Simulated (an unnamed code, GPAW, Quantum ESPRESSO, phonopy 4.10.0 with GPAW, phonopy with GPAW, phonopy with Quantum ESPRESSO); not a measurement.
# Bi3Os (Pm-3m): frozen phonons in the unit cell, part 2 of 2

Wanted: relaxed cell and Γ modes of Bi3Os (Pm-3m), from more than one program.

Quantum ESPRESSO 7.5; DFT PBE, plane waves, GBRV ultrasoft pseudopotentials (first level; the others are named where they enter).

So far, highest optical zone-centre mode (no LO-TO term) (cm⁻¹): step 5 (from forces to phonons, Quantum ESPRESSO PBE (own cell)) 110.

The structure was built from a prototype and need not be the compound's stable phase.

## (8) From forces to phonons, GPAW PBE (own cell)

Level of this step: DFT PBE, scalar-relativistic, plane waves, GPAW PAW setups (phonopy 4.10.0 with GPAW).

phonons.py

```python
import numpy as np
import phonopy

ph = phonopy.load('phonopy_disp.yaml', produce_fc=False, is_nac=False)
f = np.load('forces.npy')
ph.forces = f - f.mean(axis=1, keepdims=True)
ph.produce_force_constants()
ph.symmetrize_force_constants()
ph.run_qpoints([[0, 0, 0]])
print('THz', np.round(ph.qpoints.frequencies[0], 3))
ph.set_irreps([0, 0, 0], degeneracy_tolerance=0.05)
ph.show_irreps()
```

Run with:

```
$ python phonons.py
```

What it wrote:

```text
THz [-2.22  -2.22  -2.22  -0.733 -0.733 -0.733 -0.     0.     0.     3.308
  3.308  3.308]

-------------------------------
  Irreducible representations
-------------------------------
q-point: [0. 0. 0.]
Point group: m-3m
Point group at q-point: m-3m

Original rotation matrices:

     1         2         3         4         5         6
 --------  --------  --------  --------  --------  --------
  1  0  0  -1  0  0   0 -1  0   0  1  0  -1  0  0   1  0  0
  0  1  0   0 -1  0   1  0  0  -1  0  0   0 -1  0   0  1  0
  0  0  1   0  0 -1   0  0  1   0  0 -1   0  0  1   0  0 -1

     7         8         9        10        11        12
 --------  --------  --------  --------  --------  --------
  0  1  0   0 -1  0   1  0  0  -1  0  0   0 -1  0   0  1  0
 -1  0  0   1  0  0   0 -1  0   0  1  0  -1  0  0   1  0  0
  0  0  1   0  0 -1   0  0 -1   0  0  1   0  0 -1   0  0  1

    13        14        15        16        17        18
 --------  --------  --------  --------  --------  --------
 -1  0  0   1  0  0   0  1  0   0 -1  0   0  0  1   0  0 -1
  0  1  0   0 -1  0   1  0  0  -1  0  0   1  0  0  -1  0  0
  0  0 -1   0  0  1   0  0 -1   0  0  1   0  1  0   0 -1  0

    19        20        21        22        23        24
 --------  --------  --------  --------  --------  --------
  0  0  1   0  0 -1   0  0  1   0  0 -1   0  0  1   0  0 -1
  0 -1  0   0  1  0  -1  0  0   1  0  0   0  1  0   0 -1  0
  1  0  0  -1  0  0   0 -1  0   0  1  0  -1  0  0   1  0  0

    25        26        27        28        29        30
 --------  --------  --------  --------  --------  --------
  0  0 -1   0  0  1   0  0 -1   0  0  1   0  0 -1   0  0  1
  1  0  0  -1  0  0   0 -1  0   0  1  0  -1  0  0   1  0  0
  0 -1  0   0  1  0  -1  0  0   1  0  0   0  1  0   0 -1  0

    31        32        33        34        35        36
 --------  --------  --------  --------  --------  --------
  0  0 -1   0  0  1   0  1  0   0 -1  0   1  0  0  -1  0  0
[...]
37        38        39        40        41        42
 --------  --------  --------  --------  --------  --------
[...]
43        44        45        46        47        48
 --------  --------  --------  --------  --------  --------
[...]
Transformation matrix:

 1.000  0.000  0.000
 0.000  1.000  0.000
 0.000  0.000  1.000

Rotation matrices after transformation matrix:

     E         i        C4        S4       C4^2       sgh
 --------  --------  --------  --------  --------  --------
[...]
C4        S4       C4^2       sgh       C2        sgd
 --------  --------  --------  --------  --------  --------
[...]
C4^2       sgh       C2        sgd       C3        S6
 --------  --------  --------  --------  --------  --------
[...]
C2        sgd       C3        S6        C4        S4
 --------  --------  --------  --------  --------  --------
[...]
C3        S6        C2        sgd       C3        S6
 --------  --------  --------  --------  --------  --------
[...]
C4        S4        C3        S6        C4        S4
 --------  --------  --------  --------  --------  --------
[...]
0  1  0   0 -1  0   0  0  1   0  0 -1   0  0  1   0  0 -1
  1  0  0  -1  0  0   1  0  0  -1  0  0   0 -1  0   0  1  0

    C3        S6        C2        sgd       C3        S6
 --------  --------  --------  --------  --------  --------
  0 -1  0   0  1  0  -1  0  0   1  0  0   0 -1  0   0  1  0
  0  0  1   0  0 -1   0  0  1   0  0 -1   0  0 -1   0  0  1
 -1  0  0   1  0  0   0  1  0   0 -1  0   1  0  0  -1  0  0

    C2        sgd       C3        S6        C4        S4
 --------  --------  --------  --------  --------  --------
 -1  0  0   1  0  0   0  1  0   0 -1  0   1  0  0  -1  0  0
  0  0 -1   0  0  1   0  0 -1   0  0  1   0  0 -1   0  0  1
  0 -1  0   0  1  0  -1  0  0   1  0  0   0  1  0   0 -1  0

Character table:

  1 (  -2.220): T1u
    ( 3,   0.0) ( 3, 180.0) ( 1,   0.0) ( 1, 180.0) ( 1, 180.0) ( 1,   0.0)
    ( 1,   0.0) ( 1, 180.0) ( 1, 180.0) ( 1,   0.0) ( 1, 180.0) ( 1,   0.0)
    ( 1, 180.0) ( 1,   0.0) ( 1, 180.0) ( 1,   0.0) ( 0,   0.0) ( 0,   0.0)
    ( 1, 180.0) ( 1,   0.0) ( 0,   0.0) ( 0,   0.0) ( 1,   0.0) ( 1, 180.0)
    ( 0,   0.0) ( 0,   0.0) ( 1, 180.0) ( 1,   0.0) ( 0,   0.0) ( 0,   0.0)
    ( 1,   0.0) ( 1, 180.0) ( 0,   0.0) ( 0,   0.0) ( 1,   0.0) ( 1, 180.0)
    ( 0,   0.0) ( 0,   0.0) ( 1, 180.0) ( 1,   0.0) ( 0,   0.0) ( 0,   0.0)
    ( 1, 180.0) ( 1,   0.0) ( 0,   0.0) ( 0,   0.0) ( 1,   0.0) ( 1, 180.0)

  4 (  -0.733): T2u
    ( 3,   0.0) ( 3, 180.0) ( 1, 180.0) ( 1,   0.0) ( 1, 180.0) ( 1,   0.0)
    ( 1, 180.0) ( 1,   0.0) ( 1, 180.0) ( 1,   0.0) ( 1,   0.0) ( 1, 180.0)
    ( 1, 180.0) ( 1,   0.0) ( 1,   0.0) ( 1, 180.0) ( 0,   0.0) ( 0,   0.0)
    ( 1,   0.0) ( 1, 180.0) ( 0,   0.0) ( 0,   0.0) ( 1, 180.0) ( 1,   0.0)
    ( 0,   0.0) ( 0,   0.0) ( 1,   0.0) ( 1, 180.0) ( 0,   0.0) ( 0,   0.0)
    ( 1, 180.0) ( 1,   0.0) ( 0,   0.0) ( 0,   0.0) ( 1, 180.0) ( 1,   0.0)
    ( 0,   0.0) ( 0,   0.0) ( 1,   0.0) ( 1, 180.0) ( 0,   0.0) ( 0,   0.0)
    ( 1,   0.0) ( 1, 180.0) ( 0,   0.0) ( 0,   0.0) ( 1, 180.0) ( 1,   0.0)

  7 (  -0.000): T1u
[...]
10 (   3.308): T1u
    ( 3,   0.0) ( 3, 180.0) ( 1,   0.0) ( 1, 180.0) ( 1, 180.0) ( 1,   0.0)
    ( 1,   0.0) ( 1, 180.0) ( 1, 180.0) ( 1,   0.0) ( 1, 180.0) ( 1,   0.0)
    ( 1, 180.0) ( 1,   0.0) ( 1, 180.0) ( 1,   0.0) ( 0,   0.0) ( 0,   0.0)
    ( 1, 180.0) ( 1,   0.0) ( 0,   0.0) ( 0,   0.0) ( 1,   0.0) ( 1, 180.0)
    ( 0,   0.0) ( 0,   0.0) ( 1, 180.0) ( 1,   0.0) ( 0,   0.0) ( 0,   0.0)
    ( 1,   0.0) ( 1, 180.0) ( 0,   0.0) ( 0,   0.0) ( 1,   0.0) ( 1, 180.0)
    ( 0,   0.0) ( 0,   0.0) ( 1, 180.0) ( 1,   0.0) ( 0,   0.0) ( 0,   0.0)
    ( 1, 180.0) ( 1,   0.0) ( 0,   0.0) ( 0,   0.0) ( 1,   0.0) ( 1, 180.0)
```

Worked out from the results:

```yaml
highest_optical_zone_centre_mode_no_lo_to_term: 110.3 cm⁻¹
lowest_optical_zone_centre_mode: -74.07 cm⁻¹
```

No LO-TO term; unit eigenvectors of the mass-weighted matrix. Modes at Γ, with each element's share of the kinetic energy (negative means imaginary):

```
mode  frequency (cm⁻¹)  symmetry  Os %  Bi %
   1             -74.1       T1u    76    24
   2             -74.1       T1u    76    24
   3             -74.1       T1u    76    24
   4             -24.5       T2u     0   100
   5             -24.5       T2u     0   100
   6             -24.5       T2u     0   100
   7               0.0       T1u    23    77
   8               0.0       T1u    23    77
   9               0.0       T1u    23    77
  10             110.3       T1u     0   100
  11             110.3       T1u     0   100
  12             110.3       T1u     0   100
```

The highest optical mode goes from 110.4 cm⁻¹ in the first level to 110.3 cm⁻¹, in a cell 0.1 % smaller.

## (9) Side by side: Quantum ESPRESSO PBE GBRV ultrasoft 40 (own cell) and GPAW PBE 500 (own cell)

Both runs label their modes, so like is set beside like.

Numbers from this step:

```
root-mean-square difference : 2.08 cm⁻¹
largest difference          : 3.13 cm⁻¹
```

Optical modes, paired by symmetry label. Frequencies side by side, by row:

```
q (reciprocal lattice)  mode  Quantum ESPRESSO PBE GBRV ultrasoft 40 (own cell) (cm⁻¹)  GPAW PBE 500 (own cell) (cm⁻¹)
                 0 0 0     1                                                    -72.27                          -74.07
                 0 0 0     2                                                    -72.27                          -74.07
                 0 0 0     3                                                    -72.27                          -74.07
                 0 0 0     4                                                    -21.34                          -24.47
                 0 0 0     5                                                    -21.34                          -24.47
                 0 0 0     6                                                    -21.34                          -24.47
                 0 0 0    10                                                     110.4                           110.3
                 0 0 0    11                                                     110.4                           110.3
                 0 0 0    12                                                     110.4                           110.3
```

The largest difference on the solved modes is 3.1 cm⁻¹, 2.8 % of the first level's highest frequency, on a mode that goes from 21i to 24i cm⁻¹.

## (10) Forces on displaced atoms, GPAW PBE dzp

Atomic orbitals (dzp) on a grid make a smaller and less complete basis than plane waves.

This step: DFT PBE, scalar-relativistic, numerical atomic orbitals (dzp), GPAW PAW setups (GPAW 26.7.0).

forces.py

```python
import os
import numpy as np
from ase.io import read, write
from gpaw import GPAW, FermiDirac
from glob import glob
from ase.parallel import parprint, world

def calculator(label):
    return GPAW(mode='lcao', basis='dzp', h=0.14, xc='PBE', kpts={'size': (10, 10, 10), 'gamma': True},
                occupations=FermiDirac(0.1), convergence={'density': 1e-7}, maxiter=200, txt=label + '.txt')

forces = []
for name in sorted(glob('POSCAR-*')):
    atoms = read(name, format='vasp')
    atoms.calc = calculator(name.replace('POSCAR', 'disp'))
    forces.append(atoms.get_forces())
    parprint(name, 'energy', round(atoms.get_potential_energy(), 6), 'eV  largest force', round(float(abs(forces[-1]).max()), 5), 'eV/A', flush=True)
if world.rank == 0:
    np.save('forces.npy', np.array(forces))
```

POSCAR

```
Os Bi
 1.0000000000000000
     4.6712560000000005    0.0000000000000000    0.0000000000000000
     0.0000000000000000    4.6712560000000005    0.0000000000000000
     0.0000000000000000    0.0000000000000000    4.6712560000000005
 Os  Bi 
   1   3
Direct
  0.0000000000000000  0.0000000000000000  0.0000000000000000
  0.0000000000000000  0.5000000000000000  0.5000000000000000
  0.5000000000000000  0.0000000000000000  0.5000000000000000
  0.5000000000000000  0.5000000000000000  0.0000000000000000
```

displace.py

```python
import phonopy
from phonopy.interface.calculator import read_crystal_structure, write_supercells_with_displacements

cell, info = read_crystal_structure('POSCAR', interface_mode='vasp')
ph = phonopy.Phonopy(cell, supercell_matrix=[1, 1, 1], primitive_matrix='P')
ph.generate_displacements(distance=0.03)
write_supercells_with_displacements('vasp', ph.supercell, ph.supercells_with_displacements)
ph.save('phonopy_disp.yaml')
print(len(ph.supercells_with_displacements), 'displaced supercells of', len(ph.supercell), 'atoms')
```

Run with:

```
$ python displace.py
$ mpirun -n 4 gpaw python forces.py
```

What it wrote:

```text
POSCAR-001 energy -18.174161 eV  largest force 0.07163 eV/A
POSCAR-002 energy -18.171413 eV  largest force 0.14975 eV/A
```

Worked out from the results:

```yaml
net_force_left_over_by_displaced_cell: 0.00334, 0.00291 eV/Å
```

The largest force components lie between 0.072 and 0.15 eV/Å.

## (11) Force constants by phonopy, GPAW PBE dzp

phonons.py is that of step 8.

Run with:

```
$ python phonons.py
```

What it wrote:

```text
THz [-2.04  -2.04  -2.04  -0.576 -0.576 -0.576 -0.     0.     0.     3.53
  3.53   3.53 ]

-------------------------------
  Irreducible representations
-------------------------------
q-point: [0. 0. 0.]
Point group: m-3m
Point group at q-point: m-3m

Original rotation matrices:

     1         2         3         4         5         6
 --------  --------  --------  --------  --------  --------
  1  0  0  -1  0  0   0 -1  0   0  1  0  -1  0  0   1  0  0
  0  1  0   0 -1  0   1  0  0  -1  0  0   0 -1  0   0  1  0
  0  0  1   0  0 -1   0  0  1   0  0 -1   0  0  1   0  0 -1

     7         8         9        10        11        12
 --------  --------  --------  --------  --------  --------
[...]
13        14        15        16        17        18
 --------  --------  --------  --------  --------  --------
[...]
37        38        39        40        41        42
[...]
43        44        45        46        47        48
[...]
Transformation matrix:

 1.000  0.000  0.000
 0.000  1.000  0.000
 0.000  0.000  1.000

[...]
C4^2       sgh       C2        sgd       C3        S6
[...]
C2        sgd       C3        S6        C4        S4
[...]
C3        S6        C2        sgd       C3        S6
[...]
C4        S4        C3        S6        C4        S4
[...]
C3        S6        C2        sgd       C3        S6
 --------  --------  --------  --------  --------  --------
[...]
C2        sgd       C3        S6        C4        S4
 --------  --------  --------  --------  --------  --------
[...]
0  0 -1   0  0  1   0  0 -1   0  0  1   0  0 -1   0  0  1
  0 -1  0   0  1  0  -1  0  0   1  0  0   0  1  0   0 -1  0

Character table:

  1 (  -2.040): T1u
    ( 3,   0.0) ( 3, 180.0) ( 1,   0.0) ( 1, 180.0) ( 1, 180.0) ( 1,   0.0)
    ( 1,   0.0) ( 1, 180.0) ( 1, 180.0) ( 1,   0.0) ( 1, 180.0) ( 1,   0.0)
    ( 1, 180.0) ( 1,   0.0) ( 1, 180.0) ( 1,   0.0) ( 0,   0.0) ( 0,   0.0)
[...]
4 (  -0.576): T2u
[...]
7 (  -0.000): T1u
[...]
10 (   3.530): T1u
[...]
( 0,   0.0) ( 0,   0.0) ( 1, 180.0) ( 1,   0.0) ( 0,   0.0) ( 0,   0.0)
    ( 1, 180.0) ( 1,   0.0) ( 0,   0.0) ( 0,   0.0) ( 1,   0.0) ( 1, 180.0)
```

Numbers from this step:

```
highest optical zone-centre mode (no LO-TO term) : 117.8 cm⁻¹
lowest optical zone-centre mode                  : -68.04 cm⁻¹
```

No LO-TO term; unit eigenvectors of the mass-weighted matrix. The modes at Γ (shares of kinetic energy by element, %) (negative means imaginary):

```
mode  frequency (cm⁻¹)  symmetry  Os %  Bi %
   1             -68.0       T1u    77    23
   2             -68.0       T1u    77    23
   3             -68.0       T1u    77    23
   4             -19.2       T2u     0   100
   5             -19.2       T2u     0   100
   6             -19.2       T2u     0   100
   7               0.0       T1u    23    77
   8               0.0       T1u    23    77
   9               0.0       T1u    23    77
  10             117.8       T1u     0   100
  11             117.8       T1u     0   100
  12             117.8       T1u     0   100
```

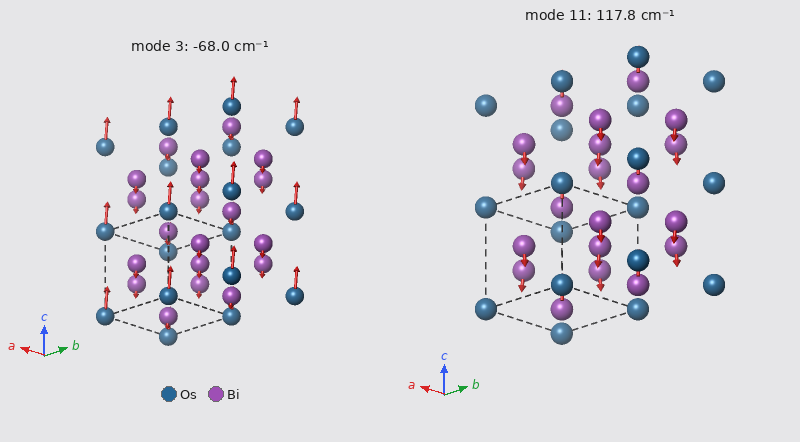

Displacement patterns of modes 3 and 11 at Γ; arrows are exaggerated. 1×2×2 cells are drawn. Some periodic images of atoms are drawn too.

The highest optical mode goes from 110 cm⁻¹ in the first level to 118 cm⁻¹ in the same cell.

## (12) Side by side: Quantum ESPRESSO PBE GBRV ultrasoft 40 (own cell) and GPAW PBE dzp

Numbers from this step:

```
root-mean-square difference : 5.05 cm⁻¹
largest difference          : 7.36 cm⁻¹
```

Optical modes, paired by symmetry label. Frequencies side by side, by row:

```
q (reciprocal lattice)  mode  Quantum ESPRESSO PBE GBRV ultrasoft 40 (own cell) (cm⁻¹)  GPAW PBE dzp (cm⁻¹)
                 0 0 0     1                                                    -72.27               -68.04
                 0 0 0     2                                                    -72.27               -68.04
                 0 0 0     3                                                    -72.27               -68.04
                 0 0 0     4                                                    -21.34               -19.23
                 0 0 0     5                                                    -21.34               -19.23
                 0 0 0     6                                                    -21.34               -19.23
                 0 0 0    10                                                     110.4                117.8
                 0 0 0    11                                                     110.4                117.8
                 0 0 0    12                                                     110.4                117.8
```

The largest difference on the solved modes is 7.4 cm⁻¹, 6.7 % of the first level's highest frequency, on a mode that goes from 110 to 118 cm⁻¹.

## (13) All levels side by side

Results are set side by side.

Optical modes at the zone centre, no LO-TO term. Levels:

```
                                            level  volume (Å³/atom)  highest (cm⁻¹)  median (cm⁻¹)  lowest optical (cm⁻¹)  imaginary modes
Quantum ESPRESSO PBE GBRV ultrasoft 40 (own cell)             25.48           110.4          -21.3                  -72.3                6
                          GPAW PBE 500 (own cell)             25.46           110.3          -24.5                  -74.1                6
                                     GPAW PBE dzp             25.48           117.8          -19.2                    -68                6
```

The highest mode spans 110.3 to 117.8 cm⁻¹ over the rows.

## (14) Outcome

```yaml
space_group_after_relaxation: Pm-3m
highest_and_lowest_optical_mode_quantum_espresso_pbe_gbrv_ultrasoft_40_own_cell: 110 and -72 cm⁻¹
highest_and_lowest_optical_mode_gpaw_pbe_500_own_cell: 110 and -74 cm⁻¹
highest_and_lowest_optical_mode_gpaw_pbe_dzp: 118 and -68 cm⁻¹
highest_optical_zone_centre_mode_no_lo_to_term_first_level: 110.4 cm⁻¹
```

**Reading.** With Quantum ESPRESSO PBE the optical modes of Bi3Os at the zone centre run from 72i to 110 cm⁻¹, so the structure is a saddle point at this level. In the first level's cell, GPAW PBE dzp misses Quantum ESPRESSO PBE GBRV ultrasoft 40 by 4.6 % of its highest frequency (root mean square). Each in its own relaxed cell, GPAW PBE 500 misses Quantum ESPRESSO PBE GBRV ultrasoft 40 by 1.9 % of its highest frequency (root mean square). GPAW PBE 500 (own cell) and GPAW PBE dzp stand 5.7 % apart by the same measure. Imaginary modes count as negative numbers here; near zero a small change of the force constants moves a frequency far, so these shares overstate differences in soft modes and another measure could rank the levels otherwise. Every level has imaginary modes at the zone centre, so this structure is a saddle point. These are harmonic frequencies at zero temperature: anharmonic shifts and linewidths and thermal expansion are left out. Spin-orbit coupling is left out, which can matter for the heavy elements here. In a metal the frequencies hang on the k mesh and the smearing, most of all near Kohn anomalies. The runs are without spin polarisation, although the cell has an odd electron count or an open d or f shell, so a magnetic state was not tested. The structure is a hypothetical one, built on a prototype. The electrons are smeared by 0.1 eV in the forces, which acts like an electron temperature; in a metal or semimetal, modes can move by several per cent with it and with the k mesh.

[Host names and launcher messages were left out of these logs when they were recorded.]

[Logs are printed without paths, hosts, clocks, repeated set-up lines and the standing remarks that a program may print on its own settings, such as how far it seeks lower states.]

[Hosts, paths, dates, database ids (printed as entryN), source tags and the programs' standing remarks are cut or masked in the printed files.]
